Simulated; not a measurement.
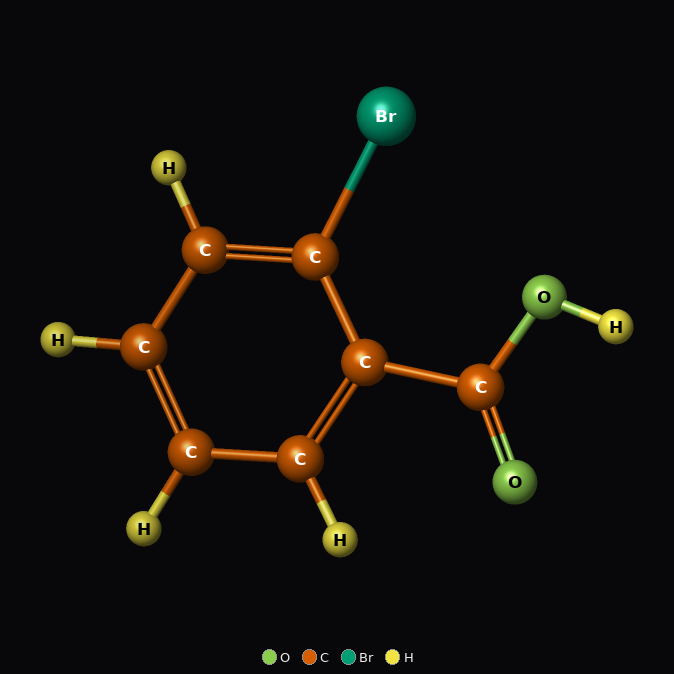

Starting geometry of the run.

Input:

```yaml
crystal:
  periodic: [false, false, false]
  atoms:
    - {symbol: O, position_ang: [1.459061, -0.814737, -2.387001]}
    - {symbol: C, position_ang: [1.397487, -0.986712, -1.195796]}
    - {symbol: O, position_ang: [2.223249, -1.823408, -0.563402]}
    - {symbol: C, position_ang: [0.404919, -0.288891, -0.330084]}
    - {symbol: C, position_ang: [-0.442977, 0.578239, -1.025477]}
    - {symbol: C, position_ang: [-1.423875, 1.309018, -0.389680]}
    - {symbol: C, position_ang: [-1.579528, 1.184713, 0.982486]}
    - {symbol: C, position_ang: [-0.755426, 0.335292, 1.697052]}
    - {symbol: C, position_ang: [0.232543, -0.400768, 1.054212]}
    - {symbol: Br, position_ang: [1.258945, -1.505669, 2.188663]}
    - {symbol: H, position_ang: [2.798448, -2.193314, -1.248344]}
    - {symbol: H, position_ang: [-0.295186, 0.652451, -2.095323]}
    - {symbol: H, position_ang: [-2.063252, 1.971432, -0.960077]}
    - {symbol: H, position_ang: [-2.343866, 1.748624, 1.504609]}
    - {symbol: H, position_ang: [-0.870532, 0.233741, 2.768182]}
basis:
  gaussian: {orbitals: def2-SVP}
hamiltonian: {xc: {name: revPBE}, dispersion: d4}
md: {timestep: 0.5 fs, n_steps: 50, ensemble: nvt_nose_hoover, temperature: 1500, initial_velocities: maxwell_boltzmann, seed: 935}
```

Command:

```sh
dft run in.yaml --threads 4 --pin off --events-out ev --progress --plain --max-ram 41984MiB --backend cuda --devices 0, --max-vram 37GiB
```

What the program printed (its end):

```
mean field -81454.04643219 eV, -2993.3809948473 hartree, gradient 1.6e-5 eV, S^2 0.000000; 1 other end points of the search recorded, 0 dependent functions left out
the calculation of the forces begins
reference -81454.04647876 eV, -2993.3809965587 hartree; 49, 49 occupied and 134, 134 virtual orbitals, 2027 factors
md step    50: t =    25.00 fs  T =   867.6 K  F+E_penalty+E_count = -81455.60979052 eV  E_kin = 1.457831 eV  conserved = -81454.18997162 eV  (59 SCF iters, 3 dispersion substeps)
Total energy: -81455.60983709 eV, -2993.4384489176 hartree
Atom 0 at     1.309442    -0.908833    -2.567194 Å, force     0.913908    -0.847102     1.832926 eV/Å
Atom 1 at     1.431870    -1.016079    -1.338448 Å, force    -1.249777     1.841913    -0.226733 eV/Å
Atom 2 at     2.318364    -1.682708    -0.587158 Å, force     0.291709    -0.200599     0.145275 eV/Å
Atom 3 at     0.477248    -0.192390    -0.380079 Å, force     1.699315    -1.962948     1.646525 eV/Å
Atom 4 at    -0.383040     0.639155    -1.023035 Å, force    -1.873376     2.493182    -4.464589 eV/Å
Atom 5 at    -1.536836     1.292377    -0.477011 Å, force     2.557839    -1.763842     3.052259 eV/Å
Atom 6 at    -1.579831     1.084601     0.984309 Å, force    -2.492641     2.307604    -1.084949 eV/Å
Atom 7 at    -0.649361     0.395612     1.783763 Å, force    -0.148530     0.718112    -3.046346 eV/Å
Atom 8 at     0.358671    -0.253277     1.056216 Å, force     0.376170    -1.590969     0.028493 eV/Å
Atom 9 at     1.222049    -1.550077     2.256128 Å, force     0.335839     0.302278    -0.654275 eV/Å
Atom 10 at     3.058109    -2.138476    -1.037333 Å, force    -0.324244     0.062528    -0.627629 eV/Å
Atom 11 at    -0.080798     0.764740    -2.178534 Å, force    -0.997140    -0.275262     2.176652 eV/Å
Atom 12 at    -2.256254     1.962228    -0.971183 Å, force     0.199169    -0.252811    -0.157195 eV/Å
Atom 13 at    -2.479789     1.646526     1.429987 Å, force     1.139628    -0.823930     0.076589 eV/Å
Atom 14 at    -0.628657     0.347625     2.843479 Å, force    -0.427869    -0.008156     1.302996 eV/Å
Dipole moment:     0.033307     0.072227     0.143819 e Å
```

Self-consistency was reached.

Timing: a run of the calculation behind this (15 atoms in its input) took 78 s of wall time on one NVIDIA H100 GPU, with 4 threads of AMD EPYC 7R13. The host and GPU were shared, so the time is rough. The program was a development build.
